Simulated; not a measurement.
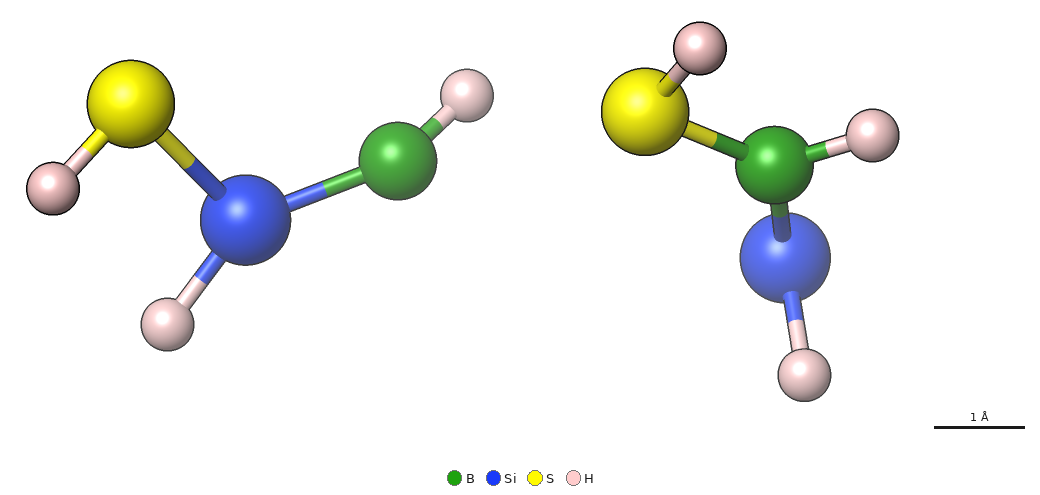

Two geometries of BSiH₃S, drawn at one scale. One is the start of a relaxation, the other its converged end. Style: ball-and-stick. Shown at a tilt.

These are results of RKS BLYP/def2-mTZVP, not measurements. Settings: no spin polarisation; force threshold 0.015 eV/Å; at most 40 steps.

Which of the two is the end point?

The right one is the relaxed one. The run was meant to prepare an end point of a later path (torsion) calculation, from a guessed geometry; whether the relaxed structure still is that end point isn't judged here. An H atom moves most after the best rigid fit: 2.18 Å. Largest moves by element: H 2.18 Å, B 1.63 Å, Si 1.54 Å, S 0.13 Å. Among the contacts that change: B–S 3.311 → 1.799 Å, S–Si 2.189 → 3.447 Å, B–Si 1.819 → 1.998 Å, H–Si 1.453 → 1.540 Å. New bonds form, among them: B–S (3.31 → 1.80 Å). Bonds break, among them: S–Si (2.19 → 3.45 Å). Bond angles that change, for instance: B–Si–H 147.2° → 90.3°, Si–B–H 150.1° → 111.5°. Among other motions, groups turn about B–Si by about 35°. The energy falls by 137.7 kJ/mol in 29 accepted moves (31 points after the start). The largest force component goes from 1 to 0.0095 eV/Å. The line search rejected the trial steps at points 27, 29 of the run, counted from 0. The run took 67 s on 1 thread of Intel(R) Xeon(R) Processor @ 2.70GHz (shared host), peak memory 0.15 GiB.
